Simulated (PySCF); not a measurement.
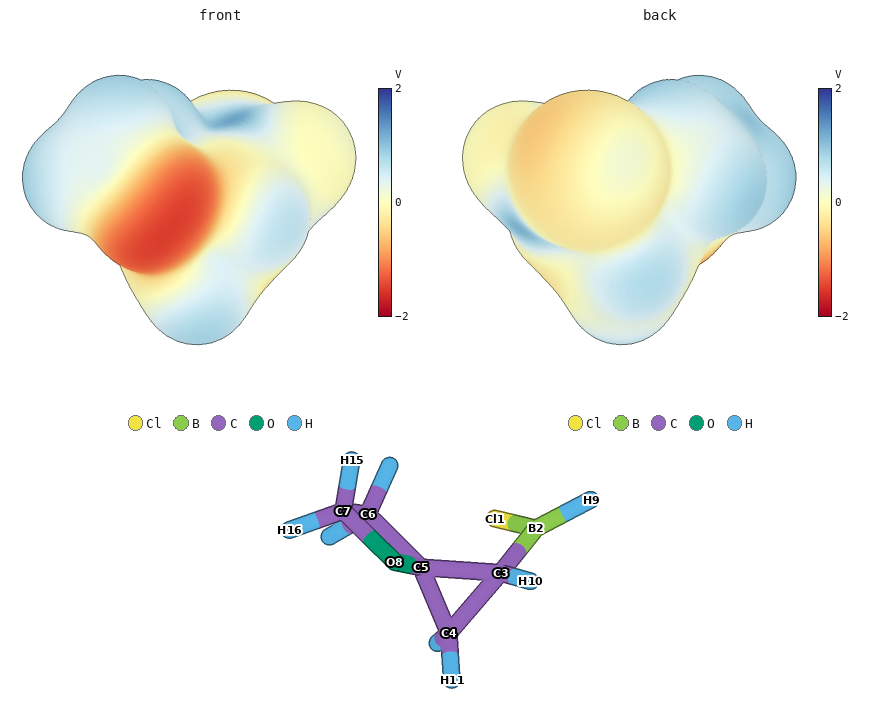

C₅H₈BClO. The molecular electrostatic potential painted on the density surface at 0.002 e/bohr³, seen from the front and from behind; red is negative and blue positive. The bare structure is drawn below in the same view.

Geometry: GFN2-xTB.

All numbers below come from PySCF 2.14.0, PBE0/pcSseg-1, SCF density, gas phase, non-relativistic.

The calculation's input:

```
{"job": {"kind": "nmr", "xc": "PBE0", "basis": "pcSseg-1"}, "charge": 0, "multiplicity": 1}
Cl    -2.207180    -0.264270     1.864643
B     -1.978513     0.949151     0.689879
C     -1.109159     0.661406    -0.546755
C     -0.923872    -0.756095    -1.103315
C      0.209255    -0.104588    -0.429575
C      0.977148    -0.504696     0.813216
C      2.188705     0.019550     0.033679
O      1.370733     0.344381    -1.096169
H     -2.484473     1.991947     0.870050
H     -1.055156     1.432080    -1.307930
H     -0.891919    -0.858691    -2.176348
H     -1.427809    -1.555747    -0.580827
H      0.730308     0.041054     1.719958
H      0.979862    -1.573090     1.016049
H      2.668054     0.909924     0.447705
H      2.946418    -0.723375    -0.225671
```

Run with:

```sh
OMP_NUM_THREADS=1 python probes_run.py task.json out
```

Question: Where is the surface potential most negative and most positive?

Answer: The most negative region (about −1.5 V, or −35 kcal/mol for a unit charge) lies over O8, the most positive (about +1.1 V, or +25 kcal/mol for a unit charge) over B2. O8 is a likely acceptor of a hydrogen bond.

Run time: the PBE0/pcSseg-1 NMR shielding run behind this (16 atoms in its input) took 64 s on one thread of Arm Neoverse N1, with a peak memory of 0.88 GiB. The host was shared with other jobs.
